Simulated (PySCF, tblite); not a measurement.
# C5H14OSeSi: geometry, infrared bands and NMR shifts, part 2 of 2

tblite 0.8.0 and PySCF 2.14.0. Atoms count from 0.

## (3) Vibrational analysis with GFN2-xTB

The job: settings as JSON, then the geometry in Å.

```
{"job": {"kind": "ir", "xc": "GFN2-xTB", "basis": "xTB"}, "charge": 0, "multiplicity": 1}
C      3.345127     0.692033    -0.781125
C      1.890263     0.244228    -0.691822
Si     1.168866     0.424294     1.058571
O     -0.438761     0.142741     1.136440
C     -1.134363    -1.020875     0.939198
C     -2.438682    -0.998713     1.711875
Se    -1.489621    -1.273644    -1.025635
C     -2.246799     0.495318    -1.356967
H      3.435873     1.742660    -0.514991
H      3.967912     0.118767    -0.098404
H      3.731553     0.558760    -1.789912
H      1.298666     0.828207    -1.401649
H      1.817401    -0.794906    -1.024781
H      1.130038     1.802681     1.532727
H      1.859872    -0.503085     1.963042
H     -0.537011    -1.901943     1.206873
H     -3.033275    -0.137998     1.415160
H     -2.225213    -0.918314     2.776374
H     -3.001717    -1.909528     1.525608
H     -2.099057     0.729704    -2.407332
H     -3.307977     0.499977    -1.119928
H     -1.703502     1.199024    -0.731534
```

Log:

```text
mode    cm-1     km/mol
  1      22.9      0.60
  2      45.5      0.10
  3      57.0      0.72
  4      65.9      4.13
  5     124.7      0.03
  6     133.9      2.34
  7     156.1      1.21
  8     182.6      4.61
  9     210.2      0.91
 10     219.7      0.32
 11     246.4      0.98
 12     276.5      1.64
 13     325.7      9.32
 14     423.1     13.15
 15     481.6     44.31
 16     539.4     18.81
 17     575.4     17.19
 18     642.3     24.26
 19     691.3     15.97
 20     734.6    119.89
 21     742.0     59.51
 22     756.1    238.21
 23     796.2    297.75
 24     877.0     23.98
 25     889.7      6.19
 26     978.5     14.76
 27     981.4     92.48
 28    1020.6     42.68
 29    1023.9      7.34
 30    1079.9     15.01
 31    1088.1     35.91
 32    1141.5    353.70
 33    1219.0     52.12
 34    1236.4      1.76
 35    1275.7     12.22
 36    1291.9     14.99
 37    1310.4     23.32
 38    1392.2     14.72
 39    1419.8      0.10
 40    1427.8      3.07
 41    1438.5      3.06
 42    1465.5      3.40
 43    1474.8      0.91
 44    1485.2      3.13
 45    1511.9      3.44
 46    1513.0      1.23
 47    2208.1    296.68
 48    2304.9    249.66
 49    2870.8     41.33
 50    2948.8     34.98
 51    2965.5     38.32
 52    3002.8      8.58
 53    3017.5     14.14
 54    3018.1     15.24
 55    3019.9     45.47
 56    3030.2     49.45
 57    3031.7      7.92
 58    3038.1     28.81
 59    3038.5     10.16
 60    3041.1     20.99
```

Which atoms move in the most intense modes:

```tsv
cm⁻¹	km/mol	atoms
735	119.9	H13 20 %, H11 20 %, H12 18 %, C1 13 %
742	59.5	H14 40 %, H13 16 %
756	238.2	H14 44 %, H13 37 %
796	297.8	Si2 35 %, H13 18 %, O3 16 %
981	92.5	C5 20 %, O3 17 %, H15 14 %, H17 12 %
1142	353.7	C4 39 %, O3 30 %, H15 14 %
2208	296.7	H14 97 %
2305	249.7	H13 97 %
```

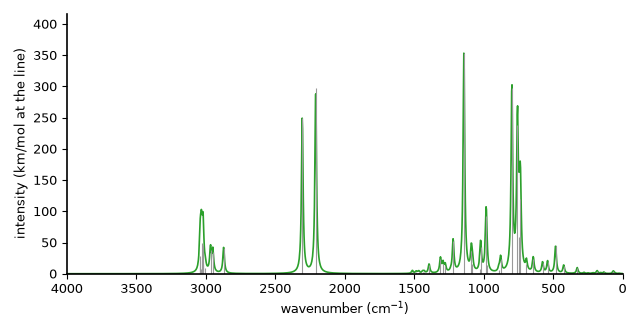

The infrared spectrum from these modes, unscaled. Lines are broadened to a width of 14 cm⁻¹ (Lorentzian).

## (4) Shielding tensors: PBE0/pcSseg-1

The job, as its differences from that of step 3:

```diff
@@ -1,2 +1,2 @@
-{"job": {"kind": "ir", "xc": "GFN2-xTB", "basis": "xTB"}, "charge": 0, "multiplicity": 1}
+{"job": {"kind": "nmr", "xc": "PBE0", "basis": "pcSseg-1"}, "charge": 0, "multiplicity": 1}
 C      3.345127     0.692033    -0.781125
```

Method: GIAO PBE0/pcSseg-1 NMR shielding, non-relativistic, gas phase.

Log:

```text
coarse grid: 79432 points
cycle   1  E = -2964.1094218505  dE = -3.798e-01  |g| = 9.758e-01  |ddm| = 4.154e+00
cycle   2  E = -2963.9985898525  dE =  1.108e-01  |g| = 1.135e+00  |ddm| = 1.419e+00
cycle   3  E = -2964.2140497706  dE = -2.155e-01  |g| = 2.559e-01  |ddm| = 1.089e+00
cycle   4  E = -2964.2251216758  dE = -1.107e-02  |g| = 6.647e-02  |ddm| = 2.439e-01
cycle   5  E = -2964.2260813441  dE = -9.597e-04  |g| = 1.930e-02  |ddm| = 6.982e-02
cycle   6  E = -2964.2261629383  dE = -8.159e-05  |g| = 4.545e-03  |ddm| = 1.953e-02
cycle   7  E = -2964.2261674711  dE = -4.533e-06  |g| = 1.535e-03  |ddm| = 5.261e-03
final grid: 167456 points
cycle   8  E = -2964.2262041394  dE =  5.362e-07  |g| = 2.151e-03  |ddm| = 4.109e-03
cycle   9  E = -2964.2262025924  dE =  1.547e-06  |g| = 3.241e-03  |ddm| = 5.154e-03
cycle  10  E = -2964.2262053787  dE = -2.786e-06  |g| = 2.378e-04  |ddm| = 3.154e-03
cycle  11  E = -2964.2262053899  dE = -1.116e-08  |g| = 4.111e-05  |ddm| = 2.067e-04
cycle  12  E = -2964.2262053902  dE = -3.133e-10  |g| = 8.519e-06  |ddm| = 3.881e-05
converged SCF energy = -2964.2262053902

GIAO shielding tensors (ppm)
atom      isotropic    diamagn.    paramagn.     s11        s22        s33       span
  0 C      179.936     244.102     -64.166    172.926    176.892    189.989     17.062
  1 C      174.819     256.757     -81.937    164.403    171.698    188.357     23.953
  2 Si     360.013     882.613    -522.600    310.874    354.356    414.808    103.934
  3 O      266.521     400.841    -134.320    209.730    263.384    326.449    116.719
  4 C      104.567     242.114    -137.547     70.254    107.813    135.634     65.380
  5 C      156.760     246.852     -90.092    126.595    158.770    184.914     58.319
  6 Se    1461.972    3001.963   -1539.991    976.456   1379.496   2029.965   1053.509
  7 C      179.792     249.973     -70.181    168.622    178.124    192.630     24.008
  8 H       31.045      28.081       2.965     26.101     29.215     37.821     11.720
  9 H       31.064      27.883       3.181     26.164     29.252     37.777     11.613
 10 H       30.350      27.039       3.311     25.112     28.025     37.913     12.801
 11 H       30.750      35.437      -4.687     24.583     31.432     36.237     11.654
 12 H       30.114      34.721      -4.608     23.900     30.829     35.612     11.713
 13 H       26.942      31.400      -4.458     22.523     26.119     32.184      9.661
 14 H       26.809      31.073      -4.265     22.704     25.961     31.761      9.057
 15 H       26.708      31.992      -5.284     23.643     25.974     30.509      6.866
 16 H       29.725      30.387      -0.662     25.525     29.712     33.939      8.415
 17 H       30.002      28.644       1.358     25.098     27.529     37.380     12.282
 18 H       30.221      29.273       0.948     25.079     28.656     36.927     11.849
 19 H       30.071      30.650      -0.578     24.368     26.883     38.963     14.595
 20 H       29.394      29.840      -0.446     22.815     26.796     38.571     15.756
 21 H       29.312      33.188      -3.876     23.320     29.497     35.119     11.799
```

Wall time 1.7 min (1 thread of Arm Neoverse V1, shared host); peak memory 1.1 GiB.

Shifts follow as δ = σ(reference) − σ, with reference shieldings (ppm) from runs at the same level and on the same kind of geometry: ¹H TMS 31.72, ¹³C TMS 186.9, ²⁹Si TMS 349.2, ¹⁷O H2O 336.1, ⁷⁷Se Me2Se 1758. The references are single molecules in the gas phase, so shifts against H2O, NH3, PH3, H3PO4 or CFCl3 are not on the usual liquid scales and can be off by tens of ppm. Atoms listed in one row are averaged.

```tsv
atoms	environment	σ (ppm)	δ (ppm)
C4	sp3 CH bonded to O and Se	104.6	82.4
C5	methyl carbon	156.8	30.2
C1	sp3 CH2 bonded to Si	174.8	12.1
C7	methyl carbon bonded to Se	179.8	7.1
C0	methyl carbon	179.9	7.0
H15	hydrogen on an sp3 CH bonded to O and Se	26.71	5.01
H14	hydrogen on a silicon bonded to C, O	26.81	4.91
H13	hydrogen on a silicon bonded to C, O	26.94	4.77
H19, H20, H21	hydrogen on a methyl carbon bonded to Se	29.59	2.12
H16, H17, H18	hydrogen on a methyl carbon	29.98	1.73
H12	hydrogen on an sp3 CH2 bonded to Si	30.11	1.60
H11	hydrogen on an sp3 CH2 bonded to Si	30.75	0.97
H8, H9, H10	hydrogen on a methyl carbon	30.82	0.90
Si2	silicon bonded to C, O, 2 H	360.0	-10.9
O3	oxygen bonded to C, Si	266.5	69.6
Se6	selenium bonded to 2 C	1462	296
```

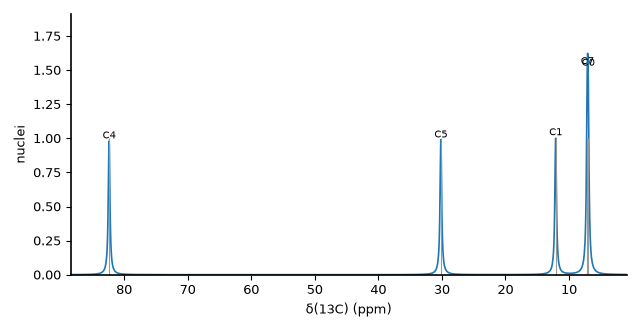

¹³C lines at the computed shifts, without couplings. Lines are broadened to a width of 0.30 ppm (Lorentzian).

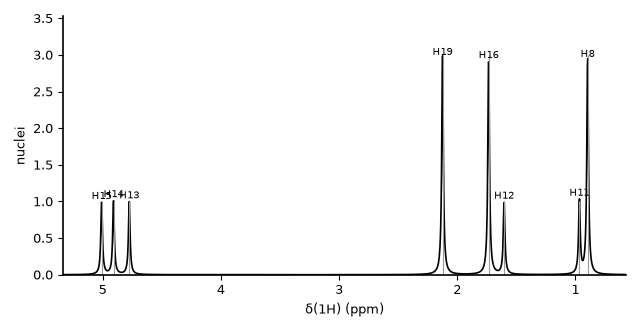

¹H lines at the computed shifts, without couplings. Lines are broadened to a width of 0.02 ppm (Lorentzian).

Charges from the same density, by scheme (e):

```tsv
atoms	Mulliken	IAO	Hirshfeld	ESP fit
C0	-0.29	-0.41	-0.12	-0.29
C1	-0.59	-0.55	-0.16	0.11
Si2	0.84	0.99	0.40	0.52
O3	-0.60	-0.62	-0.20	-0.37
C4	-0.05	0.01	0.04	0.28
C5	-0.17	-0.42	-0.13	-0.59
Se6	-0.15	0.06	0.02	-0.24
C7	-0.35	-0.54	-0.14	-0.31
```

ESP fit charges:

C0 -0.29; C1 0.11; Si2 0.52; O3 -0.37; C4 0.28; C5 -0.59; Se6 -0.24; C7 -0.31; H8 0.06; H9 0.07; H10 0.08; H11 -0.01; H12 -0.04; H13 -0.12; H14 -0.15; H15 0.11; H16 0.20; H17 0.16; H18 0.15; H19 0.18; H20 0.12; H21 0.09

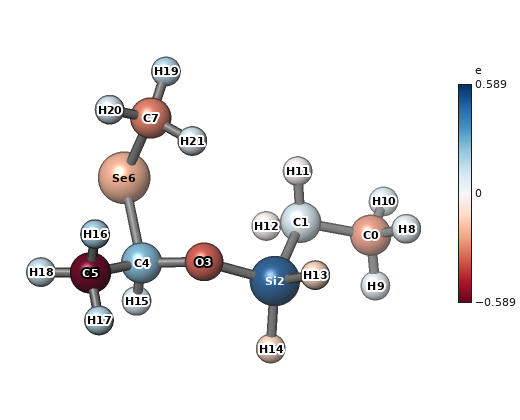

ESP fit charges, as colours on the atoms.

Mayer bond orders: C0–C1 1.05, C1–Si2 0.92, Si2–O3 0.91, O3–C4 0.90, C4–C5 0.99, C4–Se6 1.00, Se6–C7 1.02.

The fields below are evaluated on a grid from the run's orbitals.

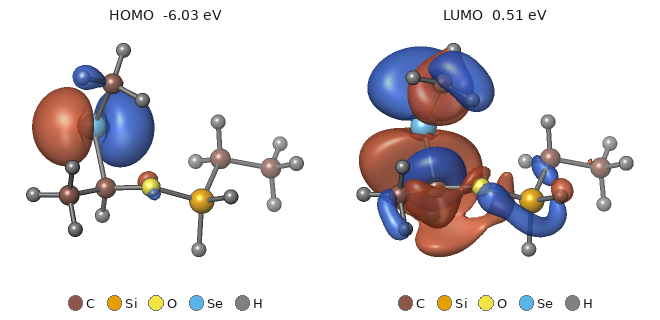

Frontier orbitals at PBE0/pcSseg-1; each surface holds 70 % of the orbital's density, blue and red mark the sign.

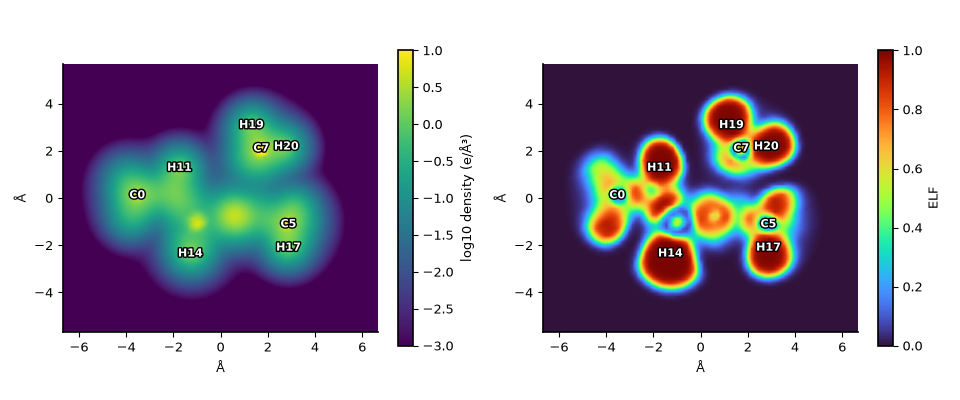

Density (left) and ELF (right) in a plane through or near 8 of the atoms.

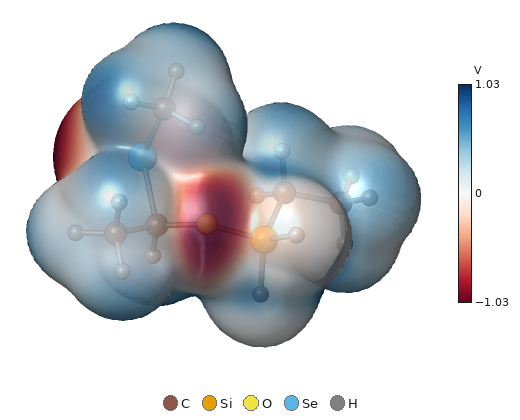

The potential that a unit positive charge feels on the 0.002 e/bohr³ surface, from -1.03 V near Se6 to 0.97 V near H14.

## (5) Outcome

This closing draws on all 2 parts.

```
                                                              quantity                                               value
                             strongest single infrared mode (GFN2-xTB)                               1142 cm⁻¹, 354 km/mol
                                          zero-point energy (GFN2-xTB)                                      110.8 kcal/mol
                                ¹³C shifts against TMS (PBE0/pcSseg-1)                      82.4, 30.2, 12.1, 7.1, 7.0 ppm
¹H shifts against TMS (PBE0/pcSseg-1, means over atoms taken as alike)  5.01, 4.91, 4.77, 2.12, 1.73, 1.60, 0.97, 0.90 ppm
                               ²⁹Si shifts against TMS (PBE0/pcSseg-1)                                           -10.9 ppm
                                ¹⁷O shifts against H2O (PBE0/pcSseg-1)                                            69.6 ppm
                             ⁷⁷Se shifts against Me2Se (PBE0/pcSseg-1)                                             296 ppm
                                 surface potential, least and greatest                                  -1.03 V and 0.97 V
```

**Reading.** Relaxing lowered the energy by 1.038 eV in 278 steps; the close pair that moved most is Si2–O3, from 1.710 to 1.634 Å. All 60 modes are real, so the xTB geometry is a minimum. The strongest single mode, at 1142 cm⁻¹, is carried by C4, O3, H15. GFN2-xTB is a fitted tight-binding method: band positions and strengths are rough. Its intensities can rank the bands wrongly. The most deshielded carbon is C4 (sp3 CH bonded to O and Se), at 82.4 ppm: pulled downfield by the heteroatom. The most deshielded hydrogen is H15 (hydrogen on an sp3 CH bonded to O and Se), at 5.01 ppm: its carbon carries O, an electronegative neighbour. At PBE0/pcSseg-1: The widest tensor belongs to Se6: span 1054 ppm, with a paramagnetic part of -1540 ppm. Spin-orbit coupling is left out, which matters for shieldings and couplings at and beside the heavy atoms.
